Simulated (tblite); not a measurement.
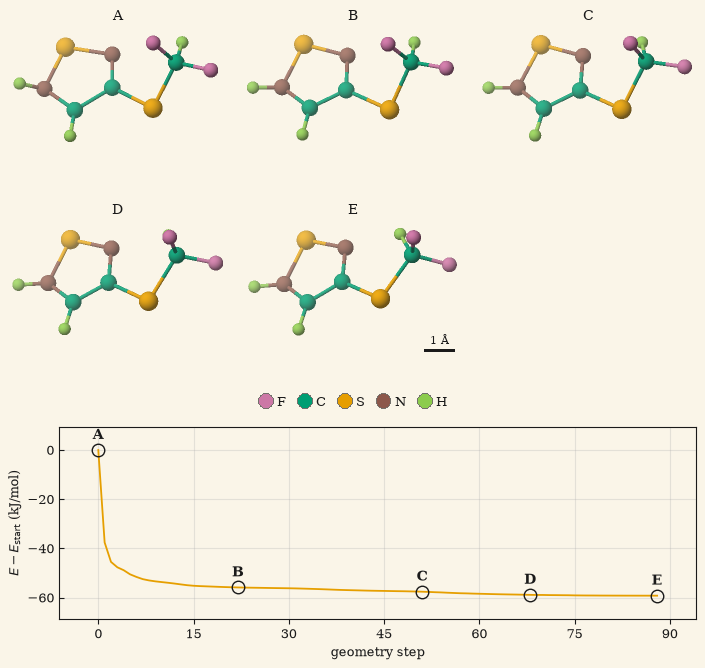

Frames of a relaxation of C3H3F2N2S2 (multiplicity 2), marked on the history of the run. Style: ball-and-stick. Shown at a tilt.

All numbers below come from GFN2-xTB geometry optimisation, gas phase (tblite 0.8.0). 

### What happens along the run?

Over 88 geometry steps the energy falls by 59.2 kJ/mol. An F atom moves most after the best rigid fit: 0.93 Å. Largest moves by element: F 0.93 Å, H 0.72 Å, S 0.63 Å, C 0.35 Å, N 0.29 Å. Among the contacts that change: C–C 1.479 → 1.371 Å, C–N 1.465 → 1.383 Å, N–S 1.708 → 1.631 Å, N–S 1.669 → 1.722 Å. Among the angles between lasting bonds that change: C–N–H 113.3° → 121.9°, S–N–H 112.1° → 120.7°, S–C–H 114.0° → 108.5°. Among other motions, torsion angles change about C–S by about 50°, C–S by about 25°. From step 0 to 22: an H atom moves most (0.24 Å), energy −55.8 kJ/mol. From step 22 to 51: an F atom moves most (0.33 Å), energy −1.73 kJ/mol. From step 51 to 68: an F atom moves most (0.34 Å), energy −1.28 kJ/mol. From step 68 to 88: an F atom moves most (0.30 Å), energy −0.33 kJ/mol.

```csv
step,"E − E(0), kJ/mol"
0,0.00
1,-37.57
2,-45.46
3,-47.65
4,-48.84
5,-50.51
6,-51.57
7,-52.47
8,-53.00
9,-53.38
10,-53.67
14,-54.94
18,-55.50
22,-55.85
26,-56.03
31,-56.23
35,-56.55
39,-56.92
43,-57.18
47,-57.36
51,-57.58
55,-58.00
59,-58.35
63,-58.61
67,-58.81
72,-58.97
76,-59.10
80,-59.15
84,-59.18
88,-59.19
```

The GFN2-xTB geometry optimisation behind this (12 atoms in its input) took 0.64 s of wall time on one thread of Arm Neoverse V1, with a peak memory of 0.17 GiB. The host was shared, so the time is rough.
